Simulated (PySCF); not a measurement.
**C4H12O4Ti, SMILES `CO[Ti](OC)(OC)OC`: what the electrons do**

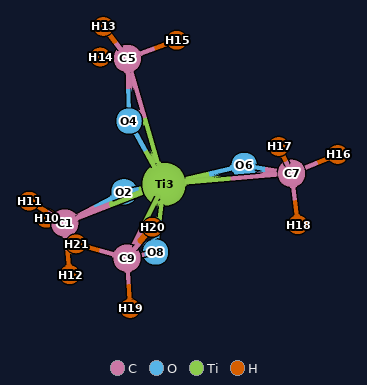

The molecule, with its atoms numbered as below. No frequency check shows the geometry to be a minimum.

Geometry (Å), atoms numbered from 1:

```
C1       2.6651    0.0057   -0.8542
O2       1.4104   -0.5474   -1.0907
Ti3     -0.0010   -0.0247   -0.2225
O4      -0.0013   -0.7917    1.3402
C5      -0.0083   -2.1806    1.4764
O6      -1.4160   -0.5380   -1.0890
C7      -2.6667    0.0236   -0.8510
O8       0.0051    1.6757    0.0729
C9       0.0148    2.3542    1.2877
H10      3.4219   -0.5318   -1.4458
H11      2.9327   -0.0806    0.2156
H12      2.6859    1.0701   -1.1453
H13     -0.0086   -2.4412    2.5461
H14      0.8900   -2.6187    1.0044
H15     -0.9071   -2.6126    1.0055
H16     -3.4278   -0.5088   -1.4417
H17     -2.9335   -0.0609    0.2191
H18     -2.6807    1.0881   -1.1421
H19      0.0184    3.4396    1.1042
H20     -0.8890    2.1001    1.8777
H21      0.9046    2.0941    1.8766
```

Part 1: Bonding charge

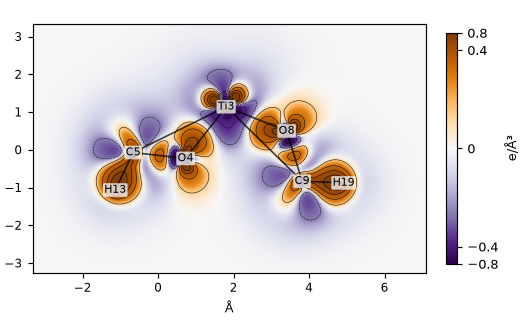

Deformation density (molecule less spherical, spin-averaged free atoms) in the plane of Ti3, O4, C5, O8, C9, H13 and H19; colour scale in e/Å³, logarithmic beyond ±0.1; orange: gain, purple: loss.

Level of theory: B3LYP/def2-SVP (PySCF), at a geometry from GFN2-xTB. This is a single-reference result, which may miss multireference character in this system.

> Describe the bonding that the map shows.

C9–H19: +0.71 e/Å³ at the bond critical point (bond length 1.10 Å, Mayer order 1.0). C5–H13: +0.71 e/Å³ at the bond critical point (bond length 1.10 Å, Mayer order 1.0). Ti3–O4: +0.14 e/Å³ at the bond critical point (bond length 1.74 Å, Mayer order 1.1). Ti3–O8: +0.11 e/Å³ at the bond critical point (bond length 1.73 Å, Mayer order 1.1); up to 0.6 Å beside the axis the gain reaches +0.34 e/Å³. O4–C5: +0.08 e/Å³ at the bond critical point (bond length 1.40 Å, Mayer order 0.9); up to 0.6 Å beside the axis the gain reaches +0.27 e/Å³. O8–C9: +0.07 e/Å³ at the bond critical point (bond length 1.39 Å, Mayer order 0.9); up to 0.6 Å beside the axis the gain reaches +0.27 e/Å³. In all, 4.8 electrons gather in the regions of gain relative to the promolecule. A small or negative value marks a very polar bond, one between electron-rich atoms, whose free-atom densities already overlap strongly, a long bond to a heavier atom, or a closed-shell contact such as a hydrogen bond.

Part 2: Bond critical points

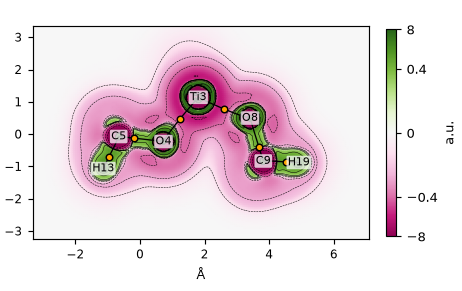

Negative Laplacian of the density (−∇²ρ) in the plane of Ti3, O4, C5, O8, C9, H13 and H19 (green positive, pink negative, colour scale in a.u., logarithmic beyond ±0.04), with bond paths and bond critical points (dots).

> Sort the bonds in the plane by the sign of ∇²ρ at their critical points.

Concentrated (∇²ρ < 0): C9–H19 (−1.04 a.u.); C5–H13 (−1.03 a.u.); O8–C9 (−0.33 a.u.); O4–C5 (−0.37 a.u.). Depleted (∇²ρ > 0): Ti3–O8 (+0.92 a.u., H = −0.066); Ti3–O4 (+0.86 a.u., H = −0.065). A positive Laplacian with negative H is typical of metal–ligand bonds.

> Where along O8–C9 does the critical point lie?

0.92 Å from O8 and 0.47 Å from C9.

Part 3: Local ionisation energy

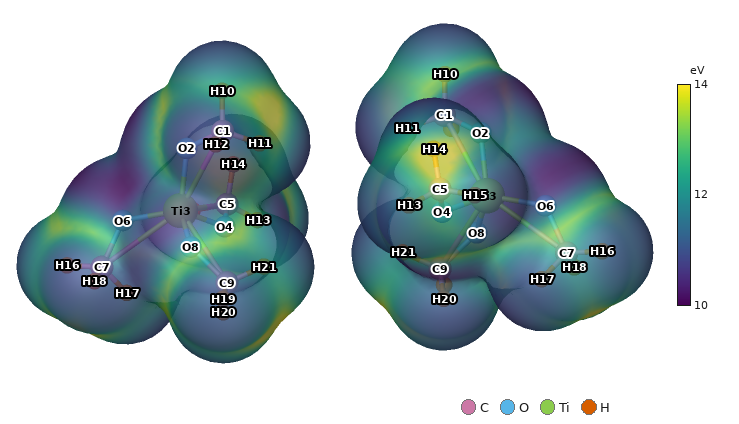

Average local ionisation energy on the surface of electron density 0.001 a.u. (back view left, front view right).

> Locate the minima of the map.

The lowest value is 10.1 eV, off the O2–Ti3 bond (2.0 to 2.1 Å from its atoms). Further minima include 10.2 eV, 1.8 Å from O2; 10.5 eV, 1.8 Å from O8. For comparison, the highest occupied orbital lies at −7.4 eV.

Part 4: In an electric field

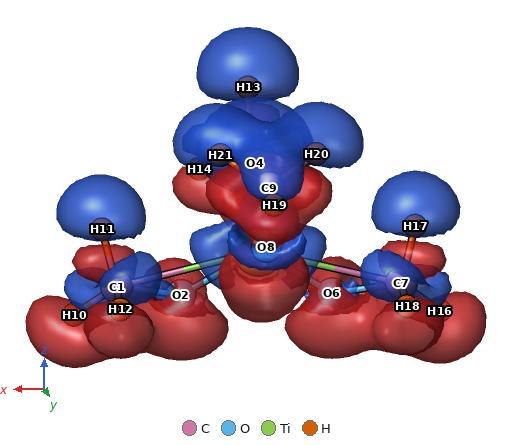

Change of the electron density in a uniform field of 0.21 V/Å, surfaces at ±0.001 e/Å³ (red: gain, blue: loss).

Computed with PySCF, BP86/def2-SVP, geometry: GFN2-xTB. This is a single-reference result, which may miss multireference character in this system. A basis without diffuse functions makes polarisabilities too small.

The field was applied in both directions; the picture shows the one opposite to the script's first.

> Along which Cartesian direction does the field point?

Along +z: electrons gather on the −z side, against the field.

> How large is the response?

The induced dipole is 0.82 D (along the field); α along this axis, from the fields in both directions, is 80 bohr³ (11.9 Å³).

Part 5: Removing or adding an electron

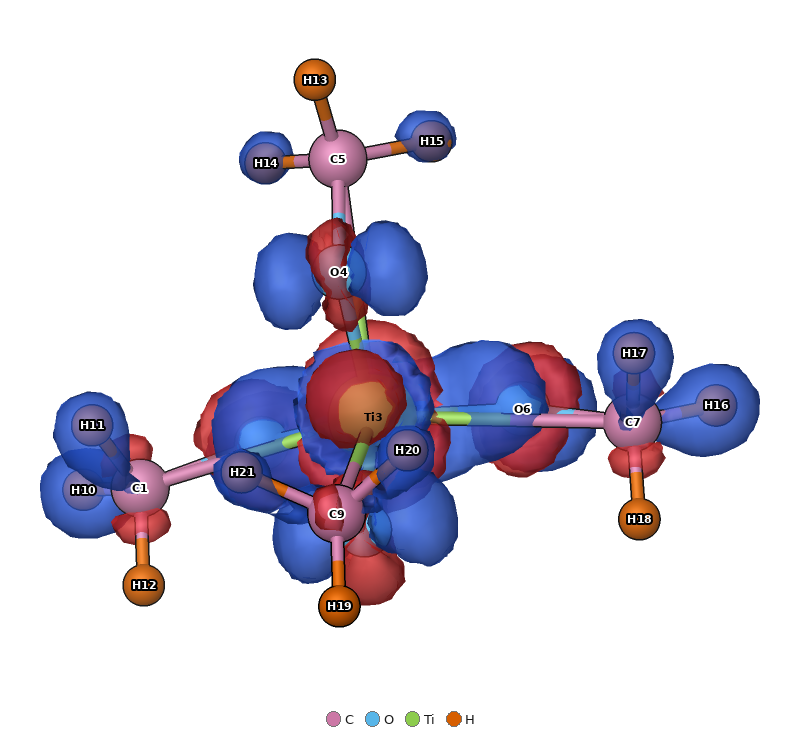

Dual descriptor f⁺ − f⁻ at ±0.02 e/Å³ (red positive, blue negative).

PySCF calculation, B3LYP/def2-SVP, gas phase; geometry: GFN2-xTB. This is a single-reference result, which may miss multireference character in this system.

> Which atoms come out as electrophilic, and which as nucleophilic?

Electrophilic (positive): Ti3 (+0.21). Nucleophilic (negative): O2 and O6 (−0.07). f⁻ (Hirshfeld-condensed) is largest on O2 and O6 (0.11 each), O8 (0.08) and O4 (0.07); the vertical ionisation energy is 9.43 eV (the stability of the cation's solution wasn't checked). f⁺ (Hirshfeld-condensed) is largest on Ti3 (0.27); the vertical electron affinity is −1.12 eV (the stability of the anion's solution wasn't checked; negative, but this basis has no diffuse functions, so it doesn't show that the anion is unbound).

Cost: 3 timed runs behind this (inputs of 21 atoms) needed 38 s to 5.1 min of wall time each, on one thread of Intel Xeon Platinum 8375C (Ice Lake). The hosts were shared with other jobs.
